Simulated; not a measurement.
# Ag on the C site in C: how the atoms around it move

Ag on the C site in C, a crystal with space group Fd3̄m: charge state −1, in a supercell of 128 atoms whose total spin moment was set to 2 μB. The atoms were relaxed with PBEsol.

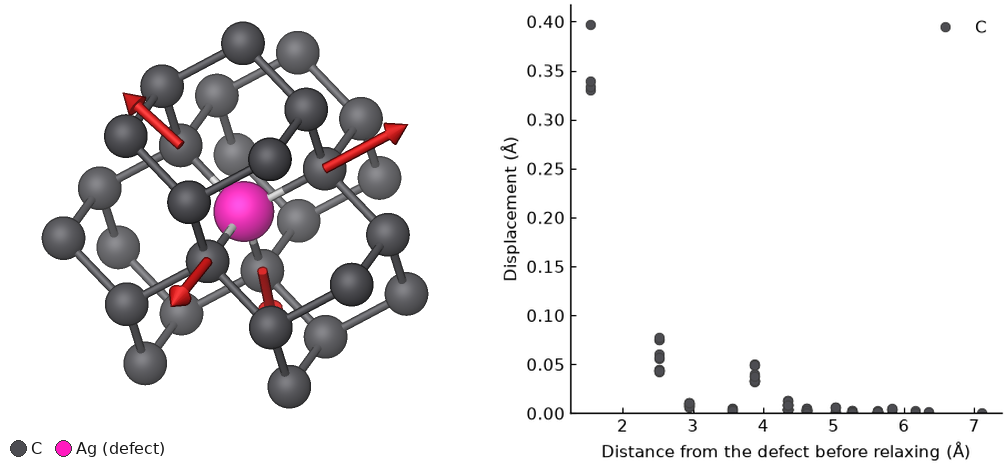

Left: the surroundings of the defect before relaxing, with arrows 4 times as long as the displacements. Right: how far each other atom moves.

The nearest neighbours of the Ag atom are four C. Their distance from it grows from 1.54 to 1.89 Å on average. The largest displacement of another atom is 0.40 Å; beyond 5.0 Å, half the shortest distance between a defect and its periodic image, no atom moves by more than 0.01 Å.

The run (relaxation of atoms, PBEsol, spin-polarised, AgC127, 128 atoms, charge -1, k-mesh 1×1×1, cutoff 420 eV) took 6.6 min on 4 threads of Arm Neoverse V1, shared host.
